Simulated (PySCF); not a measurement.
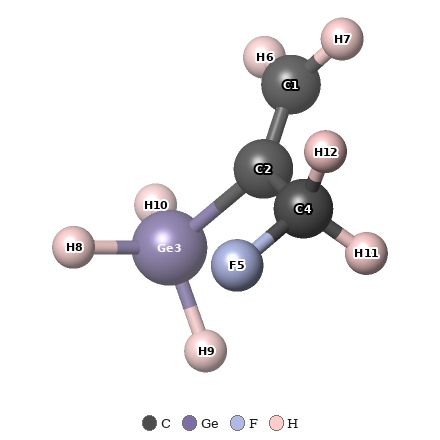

C₃H₇FGe, SMILES C=[C]([GeH3])CF, singlet. Vertical core-electron binding energies by ΔSCF (PBE, pcX-2 on the ionised atom, pcseg-1 elsewhere, spin-free X2C; PySCF 2.14.0, at a PBE0-D3(BJ)/def2-SVP geometry (no frequency check)), gas phase, against the vacuum level. One atom of each kind was ionised; within a panel, areas follow the number of like atoms, each panel is scaled alone, Gaussians of 0.4 eV full width. Only the regions named are shown. Lines closer than the width merge in the curve.

**Predict the C 1s and F 1s photoelectron lines.**

| level | atoms | binding energy (eV) |
| --- | --- | --- |
| C 1s | C4 | 292.3 |
| C 1s | C2 | 289.7 |
| C 1s | C1 | 289.6 |
| F 1s | F5 | 691.3 |

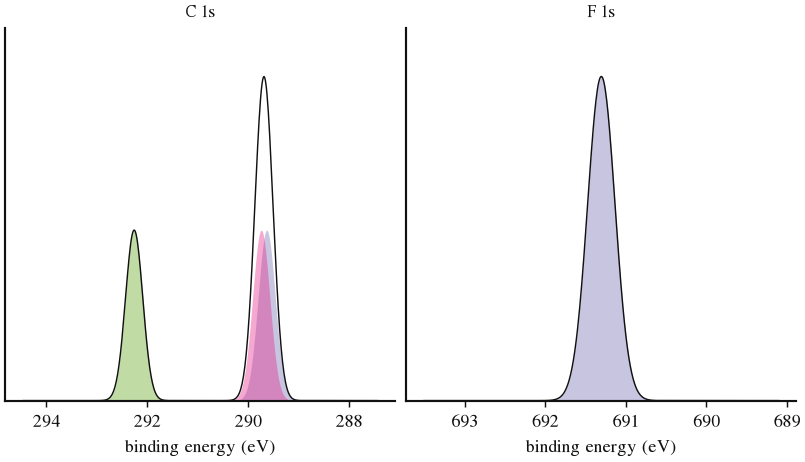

Note: one conformer of a flexible molecule.

The PySCF run behind this (12 atoms in its input) took 13 s of wall time on one thread of Arm Neoverse V2, with a peak memory of 0.53 GiB. The host was shared with other jobs, which can slow a run.
